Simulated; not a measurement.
```xyz
5

C     0.7627   -0.8230    2.6375
Be   -0.3340   -1.9988    1.6647
Ge    0.6502   -0.1546    0.7993
O     0.8769   -2.1590    2.4981
H     0.9023   -0.4373    3.6500
```

Geometry: r2SCAN-D4/def2-TZVP.

All numbers below come from isolated molecule in a Gaussian basis; Kohn-Sham density functional theory, functional PBE0.

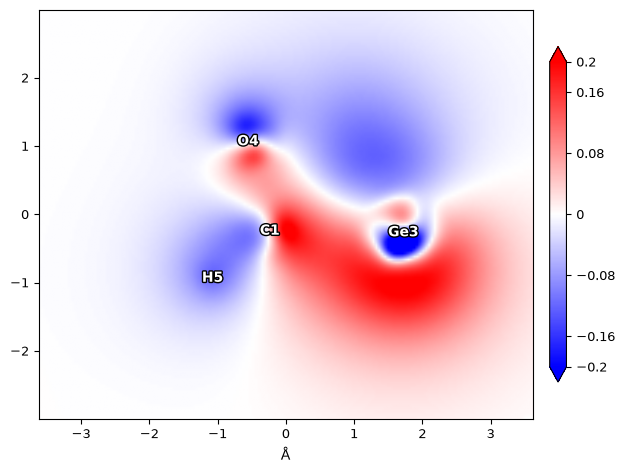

CHBeGeO (charge +1). The HOMO on the plane of atoms Ge3, C1 and O4 (values in Å⁻³ᐟ²; the overall sign is arbitrary).

Q: Where does this orbital lie, and at what energy?

A: Its weight (Hirshfeld) is mainly on Ge3 (about 45 %), Be2 (about 25 %), C1 (about 15 %) and O4 (about 10 %). Its energy is −12.50 eV.

Timing: the run behind this (5 atoms in its input) took 6.6 s (wall time) on 2 threads of Intel Xeon at 2.5 GHz (Skylake/Cascade Lake). The host was shared, and the program was a development build.
